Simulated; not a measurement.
**AlAs wire along [110], 6 atoms a period, H-terminated: bands under strain**

What gap, if any, does the AlAs wire along [110], 6 atoms a period, H-terminated have, and how does it change under strain?

Main program and level: unnamed code; DFT PBE, plane waves, PAW; relaxation of a wire's period, in the first sound run; inputs show where later runs differ.

## 1. Starting point

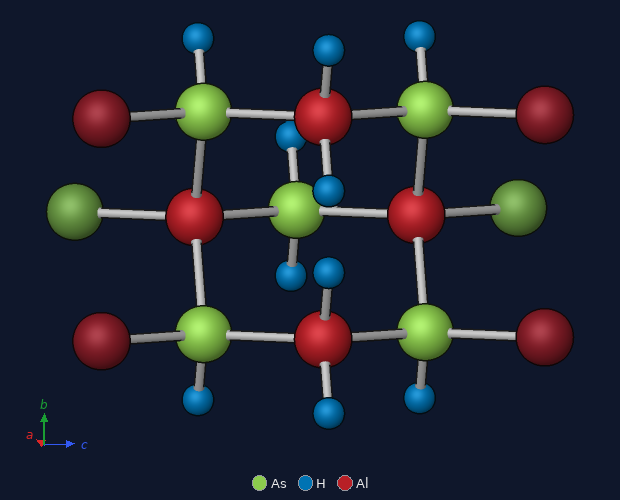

Start, viewed from the side, with the c axis across the page; arsenic green, hydrogen blue, aluminium red. Some periodic images of atoms are drawn too.

The cell holds 14 atoms: 3 As, 8 H and 3 Al. Its edges and angles: a = 12.899 Å, b = 13.416 Å, c = 4.052 Å, α = 90.0°, β = 90.0°, γ = 90.0°. Vacuum lies along a and b. The structure's axis is c.

Coordinates:

```cif
data_structure
_symmetry_space_group_name_H-M 'P 1'
_symmetry_Int_Tables_number 1
_cell_length_a 12.8990
_cell_length_b 13.4160
_cell_length_c 4.0517
_cell_angle_alpha 90.000
_cell_angle_beta 90.000
_cell_angle_gamma 90.000
_cell_volume 701.16
loop_
_atom_site_label
_atom_site_type_symbol
_atom_site_fract_x
_atom_site_fract_y
_atom_site_fract_z
_atom_site_occupancy
As1 As 0.44491 0.34898 0.00000 1
H2 H 0.51429 0.25465 0.00000 1
Al3 Al 0.55597 0.49998 0.00000 1
H4 H 0.26359 0.25343 0.50000 1
H5 H 0.26359 0.44453 0.50000 1
H6 H 0.26359 0.74654 0.50000 1
H7 H 0.26359 0.55544 0.50000 1
Al8 Al 0.33386 0.34898 0.50000 1
Al9 Al 0.33386 0.65099 0.50000 1
As10 As 0.66702 0.49998 0.50000 1
H11 H 0.73640 0.40565 0.50000 1
H12 H 0.73640 0.59432 0.50000 1
As13 As 0.44491 0.65099 0.00000 1
H14 H 0.51429 0.74532 0.00000 1
```

## 2. Relaxation of atoms and period

Band widths follow the bond lengths, so the wire is relaxed first. The atoms and the third cell vector are free; the box across stays fixed as vacuum. A Fermi-Dirac smearing is set since the result may be a metal. The pressure printed is a third of the stress's trace over the whole box, vacuum included; only the stress along the axis is relaxed.

The input, input.yaml:

```yaml
crystal:
  lattice:
    - [12.899, 0.0, 0.0]
    - [0.0, 13.416, 0.0]
    - [0.0, 0.0, 4.0517218562]
  atoms:
    - { symbol: As, position: [0.444913553, 0.348978804, 0.0] }
    - { symbol: H, position: [0.514290475, 0.25464594, 0.0] }
    - { symbol: Al, position: [0.555968674, 0.499982153, 0.0] }
    - { symbol: H, position: [0.263586325, 0.253428742, 0.5] }
    - { symbol: H, position: [0.263586325, 0.444528866, 0.5] }
    - { symbol: H, position: [0.263586325, 0.746535564, 0.5] }
    - { symbol: H, position: [0.263586325, 0.555435439, 0.5] }
    - { symbol: Al, position: [0.333858433, 0.348978804, 0.5] }
    - { symbol: Al, position: [0.333858433, 0.650985502, 0.5] }
    - { symbol: As, position: [0.667023794, 0.499982153, 0.5] }
    - { symbol: H, position: [0.736400716, 0.405649289, 0.5] }
    - { symbol: H, position: [0.736400716, 0.594315016, 0.5] }
    - { symbol: As, position: [0.444913553, 0.650985502, 0.0] }
    - { symbol: H, position: [0.514290475, 0.745318365, 0.0] }
kpoints:
  mp_grid: { grid: [1, 1, 20] }
scf:
  occupations: { method: fermi_dirac, width: 0.05 }
hamiltonian:
  xc: pbe
relax:
  cell: { fix: [a, b, alpha, beta, gamma] }
  max_steps: 45
  f_tol: 0.03
```

Run with:

```bash
dft run input.yaml --threads 4 --pin off --max-ram 16384MiB --backend cpu --events-out ev --progress --plain --runs-dir out
```

Numbers of over 12 decimals in the logs are rounded to 6 here.

Output:

```text
Engine: dft, aarch64-unknown-linux-gnu
Pseudopotentials: kind: paw
Pseudopotential: As, paw, valence charge 15, recommended cutoff 420 eV (normal), As.paw
Pseudopotential: H, paw, valence charge 1, recommended cutoff 420 eV (normal), H.paw
Pseudopotential: Al, paw, valence charge 3, recommended cutoff 420 eV (normal), Al.paw
Functional definition: PBE
  parameter kappa = 0.804
  parameter beta = 0.066725
  exchange = pbe_x(kappa = kappa, mu = beta*pi^2/3)
  correlation = pbe_c(beta = beta)
Crystal: 14 atoms, lattice volume = 701.163 Å³
Basis set: ecut = 420 eV, 13731 PW (Γ), exchange–correlation on 180×180×60 points (8 copies of the dense FFT grid, shifted against one another)
Bands: 45, of which v1, the nominal top of the filled ones, is band 31 counted from 1 (30 counted from 0)
Symmetry: 4 space group operations
Space group: Pmm2 (ITA 25), of the structure as read, at distance tolerance 8.9e-5 Å
k-points: 11 of 20
Non-local potential: As, projectors of the file, l = 0: 2, l = 1: 2, l = 2: 3, l = 3: 1
Non-local potential: H, projectors of the file, l = 0: 2, l = 1: 1
Non-local potential: Al, projectors of the file, l = 0: 2, l = 1: 2, l = 2: 1
PAW form: soft (Blöchl's): semilocal exchange-correlation on the pseudo side does not see the compensation charge
PAW one-centre angular grid: As, 590 points (default); XC on 64 Gauss nodes
PAW one-centre angular grid: H, 110 points (default); XC on 64 Gauss nodes
PAW one-centre angular grid: Al, 110 points (default); XC on 64 Gauss nodes
Initial density: superposition of atomic densities (neutral atoms: chi_scale 0, normalization atom), corrected by the library's trained network
Initial wavefunctions: pseudopotential atomic-orbital guess
Functional: x = pbe(κ = 0.804, μ = 0.219515), c = pbe(β = 0.066725)
SCF iter   1: F=—  HF=-16306.748463 eV  |F-HF|=—  |Δ(HF+E_count)|=         —  Δρ=3.58e-3  dr2=5.24e-1  ethr=1.77e-3  ⟨swp⟩=8.3  Hψ=2559  notcnv=0  defer=7
preconditioner: auto → Resta (q_TF=auto, 1.821 Å⁻¹)  ε∞=1.8  [insulator: Δε(μ)=2.659 eV  Ē_g=9.111 eV  σ=0.050 eV  W_gap=1.00  n_scr=66 (ndim 8)  ℏωp=7.9 eV  f_vac=0.632  D(μ)=0.00/eV (n_scr^D=0)  ε∞_Penn≈1.8  vacuum switching on, ρ_ref=6.0e-3 e/Å³]
SCF iter   2: F=—  HF=-16306.585132 eV  |F-HF|=—  |Δ(HF+E_count)|=   1.63e-1  Δρ=1.67e-3  dr2=4.06e-2  ethr=8.46e-4  ⟨swp⟩=3.2  Hψ=751  notcnv=0  defer=87
SCF iter   3: F=—  HF=-16306.580703 eV  |F-HF|=—  |Δ(HF+E_count)|=   4.43e-3  Δρ=7.48e-4  dr2=6.13e-3  ethr=6.55e-5  ⟨swp⟩=2.3  Hψ=751  notcnv=0  defer=82
SCF iter   4: F=—  HF=-16306.582492 eV  |F-HF|=—  |Δ(HF+E_count)|=   1.79e-3  Δρ=2.97e-4  dr2=1.24e-3  ethr=9.89e-6  ⟨swp⟩=2.0  Hψ=549  notcnv=0  defer=82
SCF iter   5: F=—  HF=-16306.583062 eV  |F-HF|=—  |Δ(HF+E_count)|=   5.69e-4  Δρ=6.78e-5  dr2=5.62e-5  ethr=1.99e-6  ⟨swp⟩=2.0  Hψ=606  notcnv=0  defer=82
SCF iter   6: F=—  HF=-16306.583169 eV  |F-HF|=—  |Δ(HF+E_count)|=   1.08e-4  Δρ=1.90e-5  dr2=3.24e-6  ethr=9.06e-8  ⟨swp⟩=2.0  Hψ=729  notcnv=0  defer=82
SCF iter   7: F=—  HF=-16306.583172 eV  |F-HF|=—  |Δ(HF+E_count)|=   2.49e-6  Δρ=6.21e-6  dr2=2.84e-7  ethr=5.23e-9  ⟨swp⟩=2.0  Hψ=571  notcnv=0  defer=82
SCF iter   8: F=-16306.583172 eV  HF=-16306.583172 eV  |F-HF|=7.53e-9  |Δ(HF+E_count)|=   3.34e-7  Δρ=1.74e-6  dr2=3.25e-8  ethr=1.61e-10  ⟨swp⟩=4.1  Hψ=1398  notcnv=0
SCF 1 converged in 8 iterations: F = -16306.583172 eV  dr2 = 3.25e-8
  greatest PAW one-centre occupation: 0.999 electrons in one spin orbital (limit 2), on the As atom at site 9 (counted from 0), in its partial waves of l = 2
relax step   1: F+E_penalty+E_count = -16306.58317209 eV  Δ(F+E_penalty+E_count) = +0.000e0 eV  max|allowed force component| = 7.044e-1 eV/Å  Δτ_max = 0.0000 Å  P = +0.431 GPa  Ω = 701.163 Å³  fix = [a, b, alpha, beta, gamma]  reactions: a +0.026, b +0.502 GPa  (8 SCF iters, dr2 threshold 1.00e-7 eV, accepted)
Crystal: 14 atoms, lattice volume = 705.302 Å³
Basis set: ecut = 420 eV, 13831 PW (Γ), exchange–correlation on 180×180×60 points (8 copies of the dense FFT grid, shifted against one another)
Initial density: handed on by an earlier stage of this run
Initial wavefunctions: those handed on with the density
iter 1 solved again at ethr=5.23e-4 eV; its pass at ethr=3.10e-3 eV (dr2=3.24e-1 eV) is discarded
SCF iter   1: F=—  HF=-16307.192232 eV  |F-HF|=—  |Δ(HF+E_count)|=         —  Δρ=7.52e-3  dr2=3.26e-1  ethr=5.23e-4  ⟨swp⟩=2.2  Hψ=2379  notcnv=0
preconditioner: auto → Resta (q_TF=auto, 1.819 Å⁻¹)  ε∞=1.8  [insulator: Δε(μ)=2.175 eV  Ē_g=9.089 eV  σ=0.050 eV  W_gap=1.00  n_scr=66 (ndim 8)  ℏωp=7.9 eV  f_vac=0.634  D(μ)=0.00/eV (n_scr^D=0)  ε∞_Penn≈1.8  vacuum switching on, ρ_ref=6.0e-3 e/Å³]
SCF iter   2: F=—  HF=-16307.125649 eV  |F-HF|=—  |Δ(HF+E_count)|=   6.66e-2  Δρ=3.54e-3  dr2=6.52e-2  ethr=5.23e-4  ⟨swp⟩=3.0  Hψ=748  notcnv=0
SCF iter   3: F=—  HF=-16307.116482 eV  |F-HF|=—  |Δ(HF+E_count)|=   9.17e-3  Δρ=6.56e-4  dr2=8.14e-3  ethr=1.05e-4  ⟨swp⟩=2.5  Hψ=770  notcnv=0  defer=49
SCF iter   4: F=—  HF=-16307.114733 eV  |F-HF|=—  |Δ(HF+E_count)|=   1.75e-3  Δρ=1.66e-4  dr2=2.41e-4  ethr=1.31e-5  ⟨swp⟩=2.0  Hψ=576  notcnv=0  defer=49
SCF iter   5: F=—  HF=-16307.114856 eV  |F-HF|=—  |Δ(HF+E_count)|=   1.23e-4  Δρ=4.06e-5  dr2=2.05e-5  ethr=3.88e-7  ⟨swp⟩=2.0  Hψ=556  notcnv=0  defer=49
SCF iter   6: F=—  HF=-16307.114862 eV  |F-HF|=—  |Δ(HF+E_count)|=   5.94e-6  Δρ=1.52e-5  dr2=3.85e-6  ethr=3.31e-8  ⟨swp⟩=2.0  Hψ=753  notcnv=0  defer=48
SCF iter   7: F=-16307.114862 eV  HF=-16307.114862 eV  |F-HF|=1.84e-7  |Δ(HF+E_count)|=   4.65e-7  Δρ=4.30e-6  dr2=1.74e-7  ethr=2.26e-9  ⟨swp⟩=4.9  Hψ=1435  notcnv=0
SCF 2 converged in 7 iterations: F = -16307.114862 eV  dr2 = 1.74e-7
relax step   2: F+E_penalty+E_count = -16307.11486242 eV  Δ(F+E_penalty+E_count) = -5.317e-1 eV  max|allowed force component| = 4.899e-1 eV/Å  Δτ_max = 0.1948 Å  P = +0.293 GPa  Ω = 705.302 Å³  energy of the carried Pulay correction = -7.155e-4 eV  fix = [a, b, alpha, beta, gamma]  reactions: a -0.075, b +0.524 GPa  (7 SCF iters, dr2 threshold 1.40e-6 eV, accepted)
Crystal: 14 atoms, lattice volume = 709.539 Å³
Basis set: ecut = 420 eV, 13863 PW (Γ), exchange–correlation on 180×180×60 points (8 copies of the dense FFT grid, shifted against one another)
iter 1 solved again at ethr=3.68e-4 eV; its pass at ethr=3.10e-3 eV (dr2=2.28e-1 eV) is discarded
SCF iter   1: F=—  HF=-16307.379629 eV  |F-HF|=—  |Δ(HF+E_count)|=         —  Δρ=5.94e-3  dr2=2.30e-1  ethr=3.68e-4  ⟨swp⟩=2.4  Hψ=2201  notcnv=0
[...]
relax step   5: F+E_penalty+E_count = -16307.51979458 eV  Δ(F+E_penalty+E_count) = -8.080e-2 eV  max|allowed force component| = 6.972e-2 eV/Å  Δτ_max = 0.2000 Å  P = +0.034 GPa  Ω = 720.819 Å³  energy of the carried Pulay correction = -3.360e-3 eV  fix = [a, b, alpha, beta, gamma]  reactions: a -0.045, b +0.142 GPa  (6 SCF iters, dr2 threshold 1.40e-6 eV, accepted)
relax step   6: F+E_penalty+E_count = -16307.53063296 eV  Δ(F+E_penalty+E_count) = -1.084e-2 eV  max|allowed force component| = 2.896e-1 eV/Å  Δτ_max = 0.2000 Å  P = -0.037 GPa  Ω = 722.888 Å³  energy of the carried Pulay correction = -3.709e-3 eV  fix = [a, b, alpha, beta, gamma]  reactions: a -0.077, b -0.021 GPa  (7 SCF iters, dr2 threshold 3.04e-7 eV, accepted)
relax step   7: F+E_penalty+E_count = -16307.56327983 eV  Δ(F+E_penalty+E_count) = -3.265e-2 eV  max|allowed force component| = 3.321e-2 eV/Å  Δτ_max = 0.1182 Å  P = -0.006 GPa  Ω = 722.641 Å³  energy of the carried Pulay correction = -3.667e-3 eV  fix = [a, b, alpha, beta, gamma]  reactions: a -0.029, b +0.003 GPa  (6 SCF iters, dr2 threshold 1.40e-6 eV, accepted)
relax step   8: F+E_penalty+E_count = -16307.56628617 eV  Δ(F+E_penalty+E_count) = -3.006e-3 eV  max|allowed force component| = 6.244e-3 eV/Å  Δτ_max = 0.0673 Å  P = -0.001 GPa  Ω = 722.450 Å³  energy of the carried Pulay correction = -3.635e-3 eV  fix = [a, b, alpha, beta, gamma]  reactions: a -0.036, b +0.030 GPa  (7 SCF iters, dr2 threshold 6.89e-8 eV, accepted)
relax step   9: F+E_penalty+E_count = -16307.56480098 eV  Δ(F+E_penalty+E_count) = +1.485e-3 eV  max|allowed force component| = 1.476e-1 eV/Å  Δτ_max = 0.1391 Å  P = -0.100 GPa  Ω = 723.257 Å³  energy of the carried Pulay correction = -3.771e-3 eV  fix = [a, b, alpha, beta, gamma]  (10 SCF iters, rejected (line search))
relax step  10: F+E_penalty+E_count = -16307.56780371 eV  Δ(F+E_penalty+E_count) = -1.518e-3 eV  max|allowed force component| = 1.192e-2 eV/Å  Δτ_max = 0.0679 Å  P = -0.003 GPa  Ω = 722.635 Å³  energy of the carried Pulay correction = -3.666e-3 eV  fix = [a, b, alpha, beta, gamma]  reactions: a -0.032, b +0.024 GPa  (10 SCF iters, accepted)
relax step  11: F+E_penalty+E_count = -16307.56795944 eV  Δ(F+E_penalty+E_count) = -1.557e-4 eV  max|allowed force component| = 2.675e-2 eV/Å  Δτ_max = 0.0656 Å  P = -0.016 GPa  Ω = 722.865 Å³  energy of the carried Pulay correction = -3.705e-3 eV  fix = [a, b, alpha, beta, gamma]  reactions: a -0.061, b +0.012 GPa  (9 SCF iters, accepted)
Initial wavefunctions: pseudopotential atomic-orbital guess (no wavefunctions were taken with the density)
iter 1 solved again at ethr=3.97e-7 eV; its pass at ethr=3.10e-3 eV (dr2=2.46e-4 eV) is discarded
SCF iter   1: F=—  HF=-16307.568957 eV  |F-HF|=—  |Δ(HF+E_count)|=         —  Δρ=8.27e-5  dr2=2.46e-6  ethr=3.97e-7  ⟨swp⟩=3.2  Hψ=3955  notcnv=0
preconditioner: auto → Resta (q_TF=auto, 1.812 Å⁻¹)  ε∞=1.7  [insulator: Δε(μ)=2.679 eV  Ē_g=9.123 eV  σ=0.050 eV  W_gap=1.00  n_scr=70 (ndim 8)  ℏωp=7.8 eV  f_vac=0.627  D(μ)=0.00/eV (n_scr^D=0)  ε∞_Penn≈1.7  vacuum switching on, ρ_ref=6.0e-3 e/Å³]
SCF iter   2: F=—  HF=-16307.571462 eV  |F-HF|=—  |Δ(HF+E_count)|=   2.51e-3  Δρ=4.18e-5  dr2=6.47e-7  ethr=3.96e-9  ⟨swp⟩=3.5  Hψ=1028  notcnv=0
SCF iter   3: F=—  HF=-16307.572526 eV  |F-HF|=—  |Δ(HF+E_count)|=   1.06e-3  Δρ=4.80e-6  dr2=7.24e-8  ethr=1.04e-9  ⟨swp⟩=3.0  Hψ=812  notcnv=0
SCF iter   4: F=—  HF=-16307.572545 eV  |F-HF|=—  |Δ(HF+E_count)|=   1.91e-5  Δρ=8.54e-7  dr2=4.92e-9  ethr=1.17e-10  ⟨swp⟩=2.2  Hψ=783  notcnv=0
SCF iter   5: F=—  HF=-16307.572545 eV  |F-HF|=—  |Δ(HF+E_count)|=   1.39e-7  Δρ=2.93e-7  dr2=6.34e-10  ethr=7.93e-12  ⟨swp⟩=2.0  Hψ=834  notcnv=0
SCF iter   6: F=-16307.572545 eV  HF=-16307.572545 eV  |F-HF|=1.64e-11  |Δ(HF+E_count)|=   5.63e-8  Δρ=7.87e-8  dr2=8.27e-11  ethr=1.00e-12  ⟨swp⟩=5.0  Hψ=1652  notcnv=0
SCF 12 converged in 6 iterations: F = -16307.572545 eV  dr2 = 8.27e-11
relax step  12: F+E_penalty+E_count = -16307.57254505 eV  Δ(F+E_penalty+E_count) = -4.586e-3 eV  max|allowed force component| = 2.661e-2 eV/Å  Δτ_max = 0.0000 Å  P = -0.010 GPa  Ω = 722.865 Å³  fix = [a, b, alpha, beta, gamma]  reactions: a -0.058, b +0.015 GPa  stress off target by 1.30e-2 GPa on what of the cell is left free  SCF on the basis re-selected at this cell (its energy is not comparable with the rows above)  (6 SCF iters)
basis re-selected at this cell: Δ(F+E_penalty+E_count) = -4.586e-3 eV, ΔP = +0.006 GPa vs the last step (what re-selecting the basis moved, of the pressure what is left beyond the Pulay correction that the steps carried, after the strain that the cell walked since its last selection, with what the two solves' SCF thresholds leave and, on support functions, any second-order correction that the steps lacked; it is no m [...]
SCF converged after 6 iterations
Free energy (F): -16307.572545 eV
Harris-Foulkes:  -16307.572545 eV  (|F-HF|=1.64e-11)
Internal energy: -16307.572545 eV  (E = F + TS)
E sigma→0 (E₀):  -16307.572545 eV
Fermi energy:    -2.215665 eV
--- Per-component energies (eV) ---
  E_band       = -1373.921948
  E_kinetic    = 478.698698
  E_local      = -17037.419233  (includes V_loc(G=0)·N_el)
  E_nonlocal   = -1966.026800
  E_hartree    = 8442.194583
  E_xc         = -423.088443
  E_vxc        = -409.508160  (∫ρ·V_xc dr)
  E_paw        = -6914.458059  (= ΣΔE_a)
  E_vpaw       = 675.953578  (= ΣTr[D̂ρ^β])
  E_aug_tail   = -0.009423  (compensation charges beyond the density's cutoff)
  E_ewald      = 1112.536132
  E_smearing   = -0.000000  (= −TS)
  E_closure    = -0.000000  (closes the sum)
  Σ components = -16307.572545   (vs F -16307.572545, Δ=0.00e0)
--- Forces (eV/Å), atoms counted from 1 ---
  atom   1  As     0.01885005     0.00970546    -0.00000000
  atom   2  H     -0.01491179    -0.01388752     0.00000000
  atom   3  Al    -0.02660527    -0.00000000     0.00000000
  atom   4  H     -0.00629905     0.01414045     0.00000000
  atom   5  H      0.00700056    -0.01170120    -0.00000000
  atom   6  H     -0.00629905    -0.01414045     0.00000000
  atom   7  H      0.00700056     0.01170120    -0.00000000
  atom   8  Al     0.00924003    -0.00767873    -0.00000000
  atom   9  Al     0.00924003     0.00767873    -0.00000000
  atom  10  As    -0.00099492    -0.00000000     0.00000000
  atom  11  H     -0.00007941     0.00001868     0.00000000
  atom  12  H     -0.00007941    -0.00001868     0.00000000
  atom  13  As     0.01885005    -0.00970546    -0.00000000
  atom  14  H     -0.01491179     0.01388752     0.00000000
  max |Σ_I F_I| component: 6.05e-7 eV/Å
--- Stress (GPa, compression-positive) ---
       -0.058258      -0.000000       0.000000
       -0.000000       0.014671       0.000000
        0.000000       0.000000       0.013033
  P = ⅓ Tr σ = -0.0102 GPa (-0.102 kbar)
--- Relaxed structure (11 steps of the walk, 10 accepted, 1 SCFs on fresh bases) ---
  F+E_penalty+E_count = -16307.57254505 eV   max|allowed force component| = 2.661e-2 eV/Å   (the final SCF, on the basis selected at the relaxed cell)
  cell:  # Å, volume = 722.8645 Å³
    - [12.899, 0.0, 0.0]
    - [0.0, 13.416, 0.0]
    - [0.0, 0.0, 4.177128]
  atoms:
    - { symbol: As, position: [0.437077, 0.343052, 0.0] }
    - { symbol: H, position: [0.529873, 0.272753, 0.0] }
    - { symbol: Al, position: [0.532147, 0.499982, 0.0] }
    - { symbol: H, position: [0.322603, 0.183065, 0.5] }
    - { symbol: H, position: [0.239077, 0.378115, 0.5] }
    - { symbol: H, position: [0.322603, 0.816899, 0.5] }
    - { symbol: H, position: [0.239077, 0.621849, 0.5] }
    - { symbol: Al, position: [0.333547, 0.301479, 0.5] }
    - { symbol: Al, position: [0.333547, 0.698485, 0.5] }
    - { symbol: As, position: [0.641871, 0.499982, 0.5] }
    - { symbol: H, position: [0.718946, 0.414547, 0.5] }
    - { symbol: H, position: [0.718946, 0.585418, 0.5] }
    - { symbol: As, position: [0.437077, 0.656913, 0.0] }
    - { symbol: H, position: [0.529873, 0.727211, 0.0] }
```

Elapsed: 92 s, on 4 threads of Arm Neoverse V1, shared host; peak memory 1.2 GiB; 5.9 min of CPU time.

Relaxation path:

```csv
step,energy less that of the first step (eV),largest force component (eV/Å),pressure (GPa),volume (Å³)
1,0.0000,0.7044,0.43,701.16
2,-0.5317,0.4899,0.29,705.30
3,-0.7362,0.1774,0.14,709.54
4,-0.8558,0.1545,0.05,718.33
5,-0.9366,0.0697,0.03,720.82
6,-0.9475,0.2896,-0.04,722.89
7,-0.9801,0.0332,-0.01,722.64
8,-0.9831,0.0062,0.00,722.45
9,-0.9816,0.1476,-0.10,723.26
10,-0.9846,0.0119,0.00,722.63
11,-0.9848,0.0267,-0.02,722.86
12*,-0.9894,0.0266,-0.01,722.86
```

Relaxation steps marked * repeat the geometry before them on a plane-wave basis chosen anew for their cell, so energy and pressure can jump there. Relaxation step 9 was tried and not accepted.

Forces are held to the 4 operations that the run works with; a distortion that breaks them can't arise in this run.

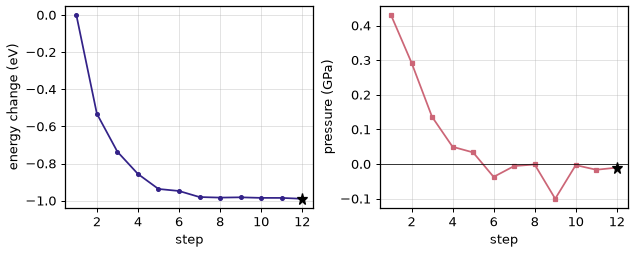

Energy and pressure along the relaxation. Stars mark steps on a basis chosen anew.

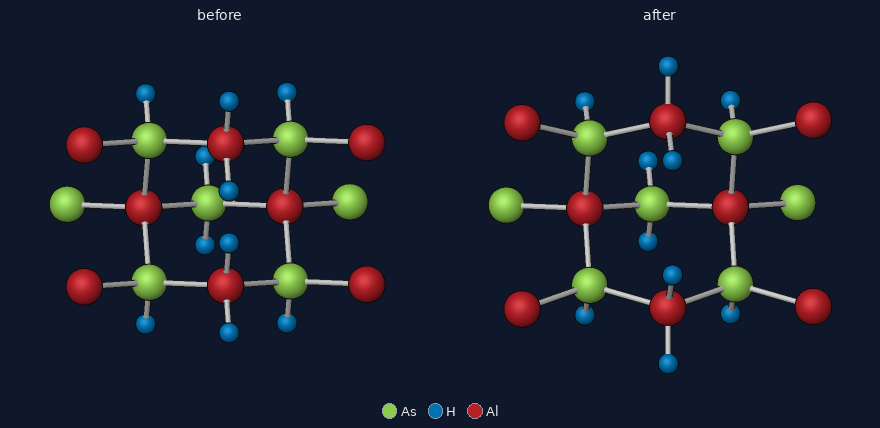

The structure before and after the relaxation, drawn at the same scale.

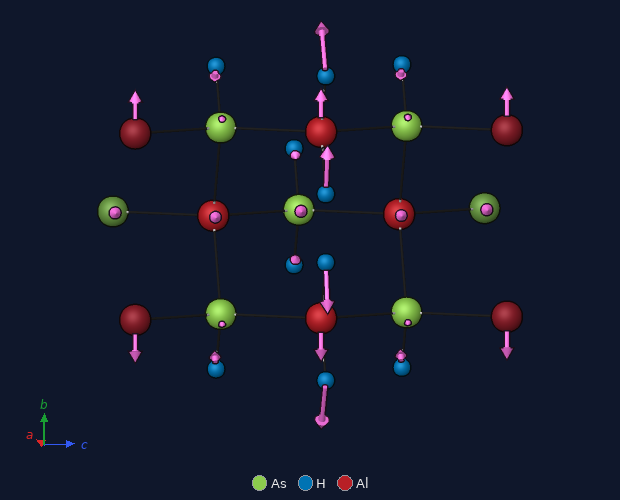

Displacements in the relaxation, scaled, measured against the changing cell; the longest in the cell stands for 1.21 Å. Some periodic images of atoms are drawn too.

```csv
cell as run,before,after,change
c (Å),4.052,4.177,+3.1 %
```

The atoms that moved most (Å, along periodic axes as changes of fractional coordinates times the final cell, across vacuum about the mean position):

```csv
atom,dx,dy,dz,length
H4,0.761,-0.944,0.000,1.213
H6,0.761,0.944,0.000,1.213
H7,-0.316,0.891,0.000,0.945
H5,-0.316,-0.891,0.000,0.945
Al8,-0.004,-0.637,0.000,0.637
Al9,-0.004,0.637,0.000,0.637
As10,-0.324,0.000,0.000,0.324
H2,0.201,0.243,0.000,0.315
```

This step gave:

```yaml
cell_length_along_the_wire: 4.177 Å
```

The cell's length comes to 4.177 Å with spin left out.

[end of part 1 of 3]

[Logs are printed without paths, hosts, clocks, repeated set-up lines and the standing remarks that a program may print on its own settings, such as how far it seeks lower states.]

[Hosts, paths, dates, database ids (printed as entryN), source tags and the programs' standing remarks are cut or masked in the printed files.]
